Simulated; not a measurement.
# Single-point calculation, with input and output: Sr

System: Sr (slab, 6 atoms in the cell).
Method: DFT, PBE, all-electron PAW with datasets made for the crystal, scalar-relativistic, no spin polarisation.

It belongs to a series of runs on one base structure; here: crystal datasets.

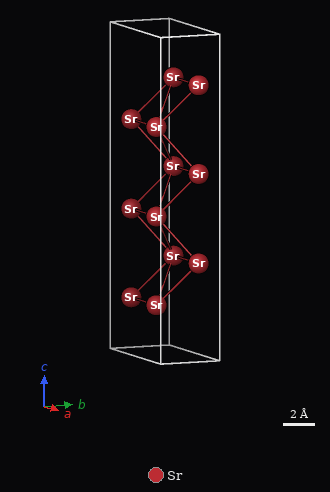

Fig. 1: The structure (ball-and-stick view of the 2 × 1 repeat of the cell, with the vacuum cut short, seen slightly off an axis). An atom can appear more than once, as a periodic image. Near neighbours in the periodic cell (some may lie outside the picture): Sr has 8 Sr at 4.22 to 4.27 Å; Sr has 12 Sr at 4.22 to 4.27 Å.

### Input
```yaml
crystal:
  lattice:
    - [4.269704387, 0.0, 0.0]
    - [0.0, 4.269704387, 0.0]
    - [0.0, 0.0, 35.0957]
  atoms:
    - { symbol: Sr, position: [0.25, 0.25, 0.2874821881] }
    - { symbol: Sr, position: [0.75, 0.75, 0.3716427093] }
    - { symbol: Sr, position: [0.25, 0.25, 0.4571855354] }
    - { symbol: Sr, position: [0.75, 0.75, 0.5428144995] }
    - { symbol: Sr, position: [0.25, 0.25, 0.6283572617] }
    - { symbol: Sr, position: [0.75, 0.75, 0.7125178059] }
kpoints:
  mp_grid: { grid: [9, 9, 1] }
scf:
  occupations: { method: fermi_dirac, width: 0.05 }
hamiltonian:
  xc: pbe
  pseudopotentials: { kind: all_electron, datasets: crystal }
output:
  forces: true
  stress: true
  eigenvalues: true
efield:
  axis: 3
  amplitude: 0
  dipole_correction: true
```

Command:
```bash
dft run input.yaml --threads 2 --pin off --max-ram 4096MiB --backend cpu --events-out ev --progress --plain --runs-dir out
```

### What the program printed
```
hamiltonian.pseudopotentials.datasets: crystal makes datasets for this crystal and solves the spheres of its atoms anew in each pass: cutoff 200.0 eV, the density's 800.0 eV; recipe d757946ee1ec.33, for an error of 0.50 meV an atom under PBE, 3.0 meV for the cell; an energy difference from a run of another recipe may be off by several times the error for the cell, under r2SCAN by more, where some 0.1 meV an atom stays at smaller errors; Sr in spheres of 1.376 Å, 10 of its electrons in bands
band count auto-derived: 43 (N_el = 60.0; filled up to band 30; 36 by the electrons, moments and atoms)
Engine: dft, x86_64-unknown-linux-gnu
Pseudopotentials: kind: all_electron
Pseudopotential: Sr, paw, valence charge 10, recommended cutoff 200 eV (normal), crystal/all_electron/pbe/scalar/gaussian/Sr, Koelling and Harmon's equation, gaussian nucleus
Functional definition: PBE
  parameter kappa = 0.804
  parameter beta = 0.06672455060314922
  exchange = pbe_x(kappa = kappa, mu = beta*pi^2/3)
  correlation = pbe_c(beta = beta)
Crystal: 6 atoms, lattice volume = 639.808 Å³
Basis set: ecut = 200 eV, 4029 PW (Γ), exchange–correlation on 40×40×324 points (8 copies of the dense FFT grid, shifted against one another)
Bands: 43, of which v1, the nominal top of the filled ones, is band 30 counted from 1 (29 counted from 0)
Symmetry: 8 space group operations
k-points: 15 of 81
Non-local potential: Sr, projectors of the file, l = 0: 2, l = 1: 2, l = 2: 2
PAW form: soft (Blöchl's): semilocal exchange-correlation on the pseudo side does not see the compensation charge
PAW one-centre angular grid: Sr, 110 points (default); XC on its mesh's 1893 points in the sphere
Initial density: superposition of atomic densities (neutral atoms: chi_scale 0, normalization atom)
Initial wavefunctions: pseudopotential atomic-orbital guess
Functional: x = pbe(κ = 0.804, μ = 0.2195149727645171), c = pbe(β = 0.06672455060314922)
iter 1 solved again at ethr=1.61e-2 eV; its pass at ethr=1.00e-1 eV (dr2=9.69e0 eV) is discarded
SCF iter   1: F=—  HF=-519114.538733 eV  |F-HF|=—  |Δ(HF+E_count)|=         —  Δρ=6.19e-3  dr2=9.77e0  ethr=1.61e-2  p=0.000 e·Å  D=1.83e-13 V/Å  ΔV_dip=-0.00 eV  dr2_dipole=1.34e-7  V_vac-E_F(+/−)=4.42/4.42 eV  ⟨swp⟩=4.0  Hψ=3986  notcnv=0
efield: sawtooth ramp at fractional position 0.9500 (placed from the atoms, in the widest stretch of the axis that holds none; the zero of the levels goes with the place), width 0.1000; the density the first Hamiltonian is built on has a dipole p = 0.000 e·Å; the dipole correction subtracts the counter field D = 1.83e-13 V/Å, which shifts the + side's vacuum level by -0.00 eV against the − side's; the planar-averaged density in the ramp window peaks in size at 7.7e-8 e/Å³
preconditioner: auto → LDOS  [metal: Δε(μ)=0.044 eV  Ē_g=2.472 eV  σ=0.050 eV  W_gap=0.22  n_scr=72 (ndim 8)  ℏωp=5.1 eV  f_vac=0.425  D(μ)=8.21/eV (n_scr^D=36)  β→1.0]
SCF iter   2: F=—  HF=-519114.678405 eV  |F-HF|=—  |Δ(HF+E_count)|=   1.40e-1  Δρ=7.94e-3  dr2=2.47e1  ethr=1.61e-2  p=-0.000 e·Å  D=-1.03e-4 V/Å  ΔV_dip=0.00 eV  dr2_dipole=3.31e-4  V_vac-E_F(+/−)=1.00/1.00 eV  ⟨swp⟩=6.5  Hψ=1789  notcnv=0  defer=16  recentre
SCF iter   3: F=—  HF=-519114.009866 eV  |F-HF|=—  |Δ(HF+E_count)|=   6.69e-1  Δρ=3.07e-3  dr2=2.59e0  ethr=1.61e-2  p=-0.000 e·Å  D=-4.29e-5 V/Å  ΔV_dip=0.00 eV  dr2_dipole=1.82e-7  V_vac-E_F(+/−)=3.35/3.35 eV  ⟨swp⟩=7.2  Hψ=1546  notcnv=0  defer=11
iter 4 solved again at ethr=1.08e-4 eV; its pass at ethr=4.31e-3 eV (dr2=6.51e-2 eV) is discarded
SCF iter   4: F=—  HF=-519113.865660 eV  |F-HF|=—  |Δ(HF+E_count)|=   1.44e-1  Δρ=6.61e-4  dr2=7.46e-2  ethr=1.08e-4  p=0.000 e·Å  D=6.13e-5 V/Å  ΔV_dip=-0.00 eV  dr2_dipole=4.55e-6  V_vac-E_F(+/−)=2.34/2.34 eV  ⟨swp⟩=5.4  Hψ=3193  notcnv=0  defer=16
SCF iter   5: F=—  HF=-519113.863198 eV  |F-HF|=—  |Δ(HF+E_count)|=   2.46e-3  Δρ=3.63e-4  dr2=1.43e-2  ethr=1.08e-4  p=-0.000 e·Å  D=-5.12e-6 V/Å  ΔV_dip=0.00 eV  dr2_dipole=1.45e-8  V_vac-E_F(+/−)=2.42/2.42 eV  ⟨swp⟩=3.1  Hψ=1192  notcnv=0  defer=16
SCF iter   6: F=—  HF=-519113.862749 eV  |F-HF|=—  |Δ(HF+E_count)|=   4.49e-4  Δρ=1.54e-4  dr2=8.18e-3  ethr=2.38e-5  p=-0.000 e·Å  D=-1.46e-5 V/Å  ΔV_dip=0.00 eV  dr2_dipole=8.10e-8  V_vac-E_F(+/−)=2.43/2.43 eV  ⟨swp⟩=2.9  Hψ=1186  notcnv=0  defer=9
SCF iter   7: F=—  HF=-519113.862364 eV  |F-HF|=—  |Δ(HF+E_count)|=   3.85e-4  Δρ=2.49e-5  dr2=1.65e-4  ethr=1.36e-5  p=-0.000 e·Å  D=-1.13e-5 V/Å  ΔV_dip=0.00 eV  dr2_dipole=3.97e-8  V_vac-E_F(+/−)=2.48/2.48 eV  ⟨swp⟩=3.1  Hψ=1179  notcnv=0  defer=7
SCF iter   8: F=—  HF=-519113.862382 eV  |F-HF|=—  |Δ(HF+E_count)|=   1.79e-5  Δρ=1.32e-5  dr2=2.87e-6  ethr=2.74e-7  p=-0.000 e·Å  D=-1.47e-6 V/Å  ΔV_dip=0.00 eV  dr2_dipole=1.35e-10  V_vac-E_F(+/−)=2.50/2.50 eV  ⟨swp⟩=4.9  Hψ=1369  notcnv=0  defer=2
SCF iter   9: F=—  HF=-519113.862431 eV  |F-HF|=—  |Δ(HF+E_count)|=   4.98e-5  Δρ=6.88e-6  dr2=7.33e-6  ethr=4.78e-9  p=0.000 e·Å  D=6.53e-7 V/Å  ΔV_dip=-0.00 eV  dr2_dipole=1.43e-10  V_vac-E_F(+/−)=2.50/2.50 eV  ⟨swp⟩=4.7  Hψ=1462  notcnv=0  defer=3
SCF iter  10: F=-519113.862431 eV  HF=-519113.862431 eV  |F-HF|=1.95e-8  |Δ(HF+E_count)|=   3.42e-7  Δρ=1.75e-6  dr2=5.34e-8  ethr=4.78e-9  p=0.000 e·Å  D=3.18e-8 V/Å  ΔV_dip=-0.00 eV  dr2_dipole=1.20e-12  V_vac-E_F(+/−)=2.50/2.50 eV  ⟨swp⟩=3.1  Hψ=1179  notcnv=0  defer=3
SCF 1 converged in 10 iterations: F = -519113.862432 eV  dr2 = 5.34e-8
  Residual-converged pass: ⟨swp⟩=5.9  Hψ=1675  notcnv=0  max |occ|·‖R‖ = 6.4e-6 eV (tolerance 6.7e-6 eV)  dr2=4.44e-8  dr2_onsite=6.21e-9  max |Δocc| = 2.0e-8
  greatest PAW one-centre occupation: 0.987 electrons in one spin orbital (limit 2), on the Sr atom at site 0 (counted from 0), in its partial waves of l = 0
```

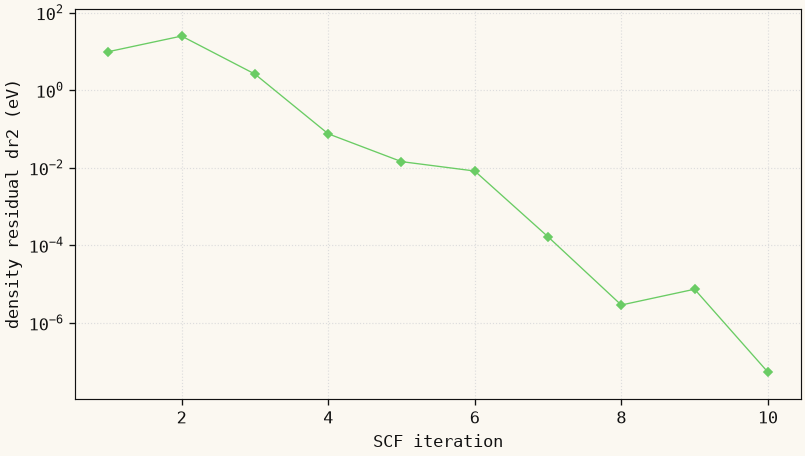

Fig. 2: Convergence of the self-consistent field: density residual dr2 against the SCF iteration. The residual falls unevenly and jumps up by a factor of two or more 2 times on the way down.

```
SCF converged after 10 iterations
Free energy (F): -519113.862432 eV
Harris-Foulkes:  -519113.862432 eV  (|F-HF|=1.95e-8)
Internal energy: -519113.790184 eV  (E = F + TS)
E sigma→0 (E₀):  -519113.826308 eV
Entropy (-TS):   -0.072247 eV (-12.041 meV/atom)
Past the cutoff: the bands carry plane waves up to 1.75 times it, of which those up to 1.5 times it add -0.000216 eV an atom, each by itself; the spheres take 0.000267 eV an atom off the energy for waves past 1.75 times it
By the cutoff:   a pressure is off by up to 0.004 GPa (1.2 times the spheres' own share and the shells' term, over an atom's volume, and 0.004 GPa: a bound that held against runs at twice the plane waves)
Past the cutoffs: a stress includes 0.0005 GPa for waves and charges beyond them, in addition to the slope of what the spheres take
In the spheres:  the bands' charges fall short by 1.3e-6 e at most (sound up to 1e-3)
Fermi energy:    1.944644 eV
Dipole field:    D = 0.000001 V/Å  (p = 0.000004 e·Å, saw-weighted, corrected)
Work function:   Φ+ = 2.4964 eV   Φ− = 2.4964 eV
Levels:          The Fermi level and band energies are counted from a zero that moves with the ramp; work functions are not
--- Per-component energies (eV) ---
  E_band       = -1012.041183
  E_kinetic    = 889.583410
  E_local      = -28625.549535  (includes V_loc(G=0)·N_el)
  E_nonlocal   = 286.230881
  E_hartree    = 13967.899963
  E_xc         = -474.661065
  E_vxc        = -614.871486  (∫ρ·V_xc dr)
  E_paw        = -521257.294631  (= ΣΔE_a)
  E_vpaw       = -7404.063008  (= ΣTr[D̂ρ^β])
  E_efield     = 0.000000  (sawtooth field / dipole correction)
  E_vefield    = -0.000000  (∫n·V_field dr)
  E_ewald      = 9579.145209
  E_smearing   = -0.072247  (= −TS)
  E_closure    = 6520.855583  (closes the sum)
  Σ components = -519113.862432   (vs F -519113.862432, Δ=0.00e0)
  The terms above E_closure are by the made datasets' own strengths, without shells solved beside the bands.
--- Forces (eV/Å), atoms counted from 1 ---
  atom   1  Sr    -0.00000000    -0.00000000    -0.00181685
  atom   2  Sr     0.00000000     0.00000000     0.00164612
  atom   3  Sr     0.00000000     0.00000000     0.00287745
  atom   4  Sr    -0.00000000    -0.00000000    -0.00287878
  atom   5  Sr    -0.00000000    -0.00000000    -0.00164283
  atom   6  Sr     0.00000000     0.00000000     0.00181660
  max |Σ_I F_I| component: 1.71e-6 eV/Å
--- Stress (GPa, compression-positive) ---
       -0.111206      -0.000000      -0.000000
       -0.000000      -0.111206      -0.000000
       -0.000000      -0.000000       0.000855
  P = ⅓ Tr σ = -0.0739 GPa (-0.739 kbar)
--- Band table (eV; the first three rows and the last of 15) ---
  k-point 0: bands = ["-35.1556", "-35.1556", "-34.6335", "-34.6240", "-34.5626", "-34.5626", "-17.1775", "-17.1775", "-17.0538", "-17.0538", "-17.0538", "-17.0538", "-16.6877", "-16.6176", "-16.5846", "-16.5846", "-16.5504", "-16.5504", "-16.5438", "-16.5203", "-16.4930", "-16.4930", "-16.4905", "-16.4905", "-1.6059", "-1.3108", "-0.8137", "-0.1495", "0.5496", "1.0968", "2.3158", "2.3805", "2.3817", "2.4423", "2.7301", "3.1570", "3.1903", "3.5683", "3.7285"]
  k-point 1: bands = ["-35.1551", "-35.1551", "-34.6326", "-34.6237", "-34.5621", "-34.5621", "-17.1762", "-17.1762", "-17.0661", "-17.0661", "-17.0528", "-17.0528", "-16.6840", "-16.6265", "-16.5864", "-16.5821", "-16.5735", "-16.5497", "-16.5323", "-16.5255", "-16.5029", "-16.5007", "-16.4925", "-16.4903", "-1.4750", "-1.1846", "-0.6944", "-0.0369", "0.6592", "1.2102", "2.3253", "2.4216", "2.4343", "2.4554", "2.7194", "3.1010", "3.1542", "3.5126", "3.6482"]
  k-point 2: bands = ["-35.1538", "-35.1538", "-34.6303", "-34.6230", "-34.5608", "-34.5608", "-17.1730", "-17.1730", "-17.0968", "-17.0968", "-17.0501", "-17.0501", "-16.6768", "-16.6518", "-16.6067", "-16.5926", "-16.5752", "-16.5483", "-16.5384", "-16.5330", "-16.5266", "-16.5164", "-16.4911", "-16.4899", "-1.0965", "-0.8225", "-0.3571", "0.2729", "0.9528", "1.5186", "2.2098", "2.3272", "2.5404", "2.5642", "2.6142", "2.9442", "3.0890", "3.3558", "3.5173"]
  k-point 14: bands = ["-35.1469", "-35.1469", "-34.6196", "-34.6193", "-34.5540", "-34.5540", "-17.1548", "-17.1548", "-17.1416", "-17.1416", "-17.1414", "-17.1414", "-16.6886", "-16.6885", "-16.6443", "-16.6390", "-16.6091", "-16.5983", "-16.5777", "-16.5737", "-16.5713", "-16.5700", "-16.5425", "-16.5419", "1.2574", "1.4421", "1.5000", "1.6798", "1.8300", "1.9502", "2.3072", "2.3078", "2.3395", "2.3787", "2.4582", "2.5038", "2.6750", "2.6994", "2.8820"]
```

### Key numbers

- outcome: converged
- electrons in bands (core shells apart): 60
- free energy: −519113.8624 eV
- Fermi energy: 1.945 eV
- largest force (length of the vector): 0.003 eV/Å
- hardware: 2 threads of Intel Xeon @ 2.50GHz (Skylake/Cascade Lake), 32 GiB of memory available, shared host
- wall time: 55 s (CPU time 1.8 min)
- peak memory: 1.2 GiB
